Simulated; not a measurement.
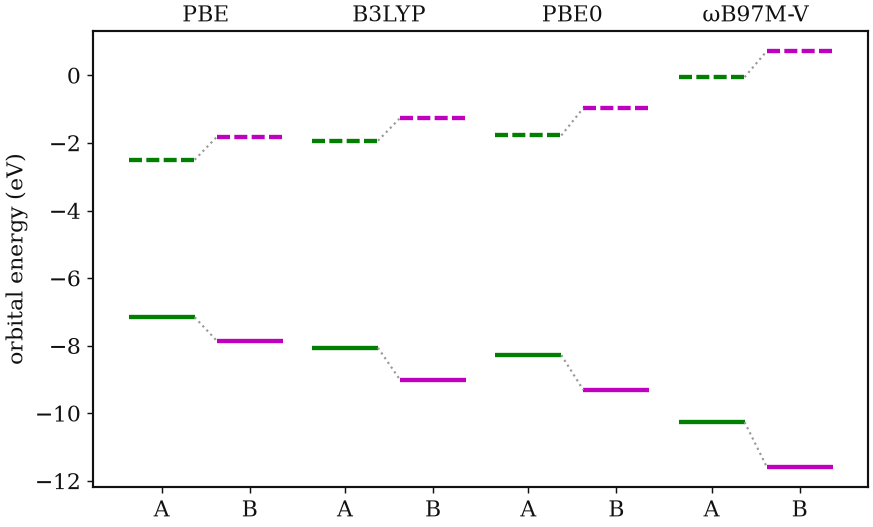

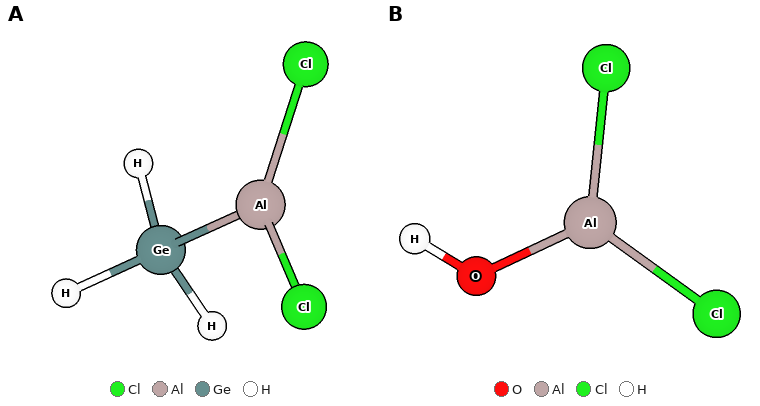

One change: A, AlGeH₃Cl₂ (SMILES [Cl][Al]([Cl])[GeH3]), becomes B, AlHOCl₂ (SMILES [OH][Al]([Cl])[Cl]). GeH₃ on Al is replaced by OH. HOMO (solid) and LUMO (dashed) computed in def2-TZVPP at PBE0-D4/def2-TZVP geometries, both minima by their frequencies, gas phase. Empty levels above zero depend strongly on the basis.

**What does the change do to HOMO and LUMO?**

PBE: the HOMO falls by 0.69 eV, the LUMO rises by 0.67 eV, and the separation goes from 4.66 to 6.03 eV. B3LYP: the HOMO falls by 0.94 eV, the LUMO rises by 0.67 eV, and the separation goes from 6.13 to 7.74 eV. PBE0: the HOMO falls by 1.03 eV, the LUMO rises by 0.81 eV, and the separation goes from 6.50 to 8.34 eV. ωB97M-V: the HOMO falls by 1.31 eV, the LUMO rises by 0.77 eV, and the separation goes from 10.21 to 12.29 eV.

**Do the functionals agree on the effect?**

They agree on the direction for both levels; the HOMO shift lies between −1.31 and −0.69 eV and the LUMO shift between 0.67 and 0.81 eV, while the separations themselves differ by up to 6.3 eV between functionals.
